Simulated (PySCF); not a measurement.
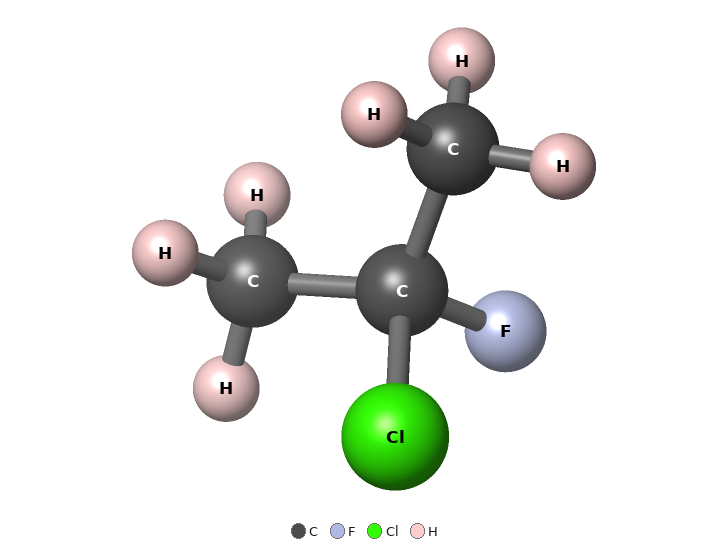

The picture shows a molecular structure as a ball-and-stick model.

Computed geometry: PBE0-D3(BJ)/def2-SVP optimisation. No frequency run is at hand to confirm it as a minimum.

**What is the molecular formula?**

C3H6ClF, 11 atoms: 3 carbon, 6 hydrogen, 1 chlorine and 1 fluorine.

**Name some functional groups or characteristic bonds that it holds.**

Among them: C–F bond, C–Cl bond.

**Write the SMILES.**

CC(C)(F)Cl

**How many atoms are distinct by symmetry?**

7: 2 C, 1 C, 1 F, 1 Cl, 2 H, 2 H, 2 H.

The parts below concern this one geometry. Atoms keep their numbers from picture to picture.

Excitation

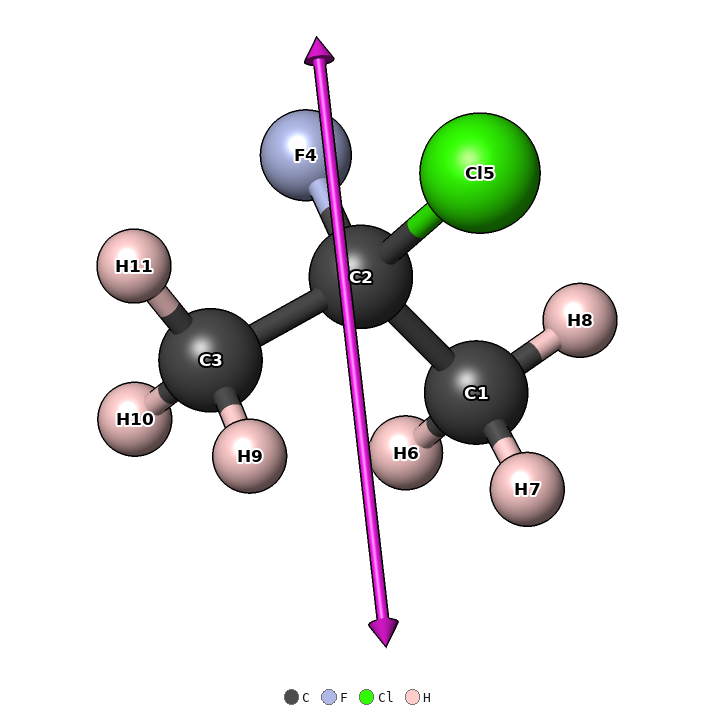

The double arrow shows the direction of the transition dipole to excited singlet state 4 (its length means nothing). No frequency run is at hand to confirm it as a minimum. Properties computed with TDDFT PBE0/def2-SVPD, vertical, gas phase, core orbitals frozen in the response (PySCF 2.14.0).

**Where does the transition lie, and how strong is it?**

8.48 eV (146 nm), oscillator strength 0.027, mainly HOMO−1 → LUMO+1 (weight 0.96); transition dipole 0.92 D.

NMR shielding

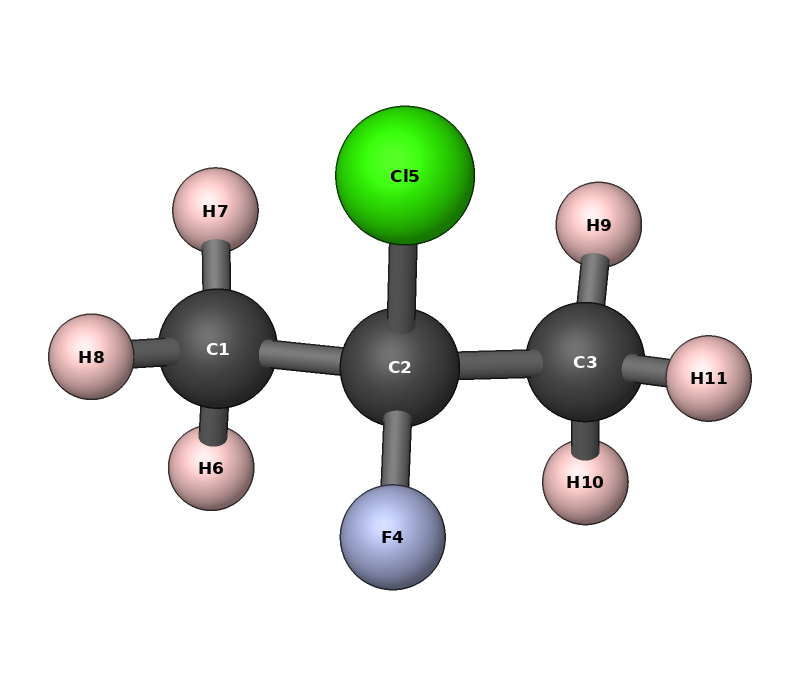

No frequency run is at hand to confirm it as a minimum. Level of theory: GIAO PBE0/pcSseg-1 NMR shielding, non-relativistic, IEF-PCM dimethylsulfoxide (PySCF 2.14.0). Principal shieldings σ11 ≤ σ22 ≤ σ33, span Ω = σ33 − σ11, skew κ = 3(σiso − σ22)/Ω.

Give the shielding tensors of the F atoms.

```tsv
atom	σ11	σ22	σ33	σiso	Ω	κ
F4	217.1	298.3	351.6	289.0	134.5	−0.21
```

Shieldings and span in ppm.

Charges

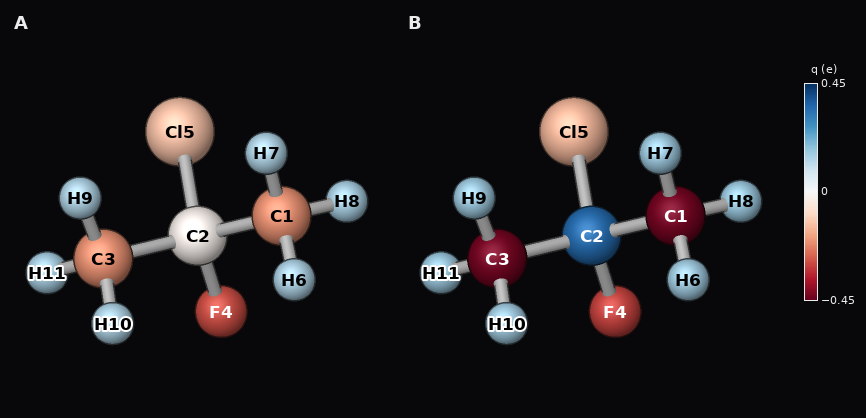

Atomic charges of one calculation by 2 schemes, on one colour scale. No frequency run is at hand to confirm it as a minimum. Computed with PBE0/pcSseg-1 in cyclohexane (IEF-PCM) (PySCF 2.14.0).

**The schemes are IAO, Mulliken. Which panel shows which?**

A Mulliken, B IAO.

List the charges (e), one line for each set of equivalent atoms.

| atom | Mulliken | IAO |
| --- | --- | --- |
| C1, C3 | −0.20 | −0.43 |
| C2 | −0.02 | 0.35 |
| F4 | −0.29 | −0.30 |
| Cl5 | −0.13 | −0.14 |
| H6, H10 | 0.14 | 0.16 |
| H7, H9 | 0.14 | 0.16 |
| H8, H11 | 0.15 | 0.16 |

Mulliken values depend strongly on the basis set and can even reverse the polarity of a bond.

Wall-clock times with 11 atoms in the input: PBE0/pcSseg-1 NMR shielding (2 runs), 13 to 16 s each; TDDFT PBE0/def2-SVPD, 25 s; PBE0-D3(BJ)/def2-SVP geometry optimisation, 26 s. They ran on one thread (processor not recorded). Each time covers all that its run computed.
